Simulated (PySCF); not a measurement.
# BClF2H4Si2 (SMILES F[Si](F)(Cl)B[SiH3]): what the fields show

Input

```
{"job": {"kind": "nmr", "xc": "PBE0", "basis": "pcSseg-2"}, "charge": 0, "multiplicity": 1}
Si    -1.713644    -0.169963    -0.214549
F     -1.992848    -0.901635     1.193348
F     -2.789513    -0.790109    -1.239396
B      0.182474    -0.152250    -0.784224
Si     1.702688     0.018186     0.523270
Cl    -2.114703     1.832387     0.010606
H      0.423050    -0.096514    -1.965743
H      1.299129    -0.156346     1.949816
H      2.752176    -0.994161     0.181243
H      2.292443     1.384301     0.346487
```

Command:

```sh
OMP_NUM_THREADS=1 python cluster_run.py task.json out
```

Geometry: PBE0-D3(BJ)/def2-SVP.

All numbers below come from PBE0/pcSseg-2, SCF density, gas phase, non-relativistic in PySCF.

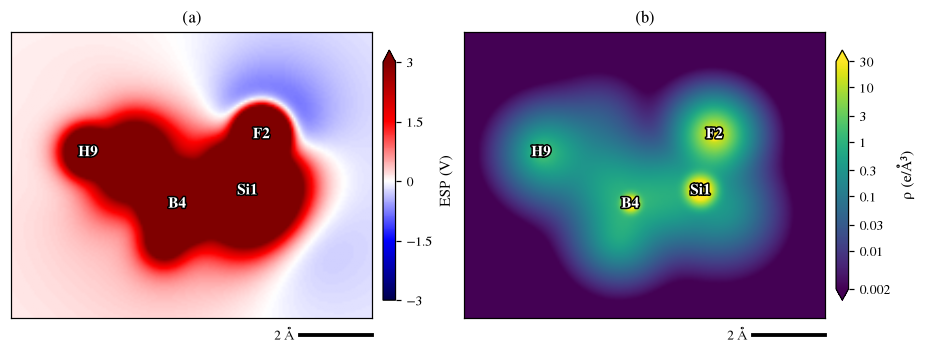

Figure 1. (a) molecular electrostatic potential; (b) total electron density on the plane of atoms F2, Si1 and B4.

### Describe what can be read from this map.

Atoms in the plane: Si, F, B and H. Si–F (1.61 Å): ρ is about 1.2 e/Å³ halfway. Si–B (1.98 Å): the density is about 0.87 e/Å³ at the midpoint. In this plane, outside the dense part of the molecule, the potential is most negative (−0.8 V) near F2.

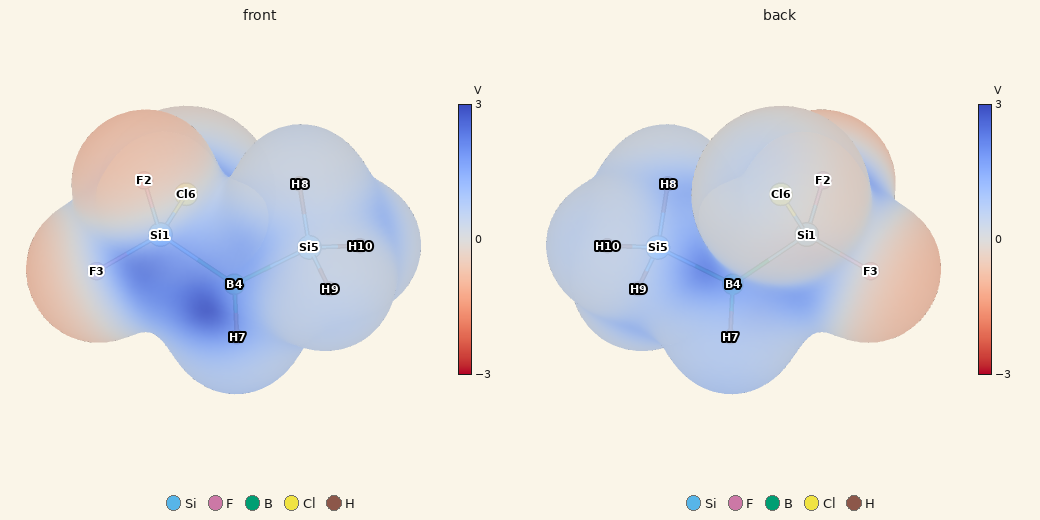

Figure 2. The molecular electrostatic potential painted on the density surface at 0.002 e/bohr³, seen from the front and from behind; the colour scale runs from red (negative) to blue (positive).

### Where is the surface potential most negative and most positive?

The most negative region (about −0.8 V, or −18 kcal/mol for a unit charge) lies over F2 and F3, the most positive (about +2.5 V, or +58 kcal/mol for a unit charge) over B4.

### What dipole moment does the calculation give?

Its dipole moment is 2.16 D.

The PBE0/pcSseg-2 NMR shielding run behind this (10 atoms in its input) took 53 s of wall time on one thread of Arm Neoverse V1, with a peak memory of 1.1 GiB. The host was shared with other jobs.
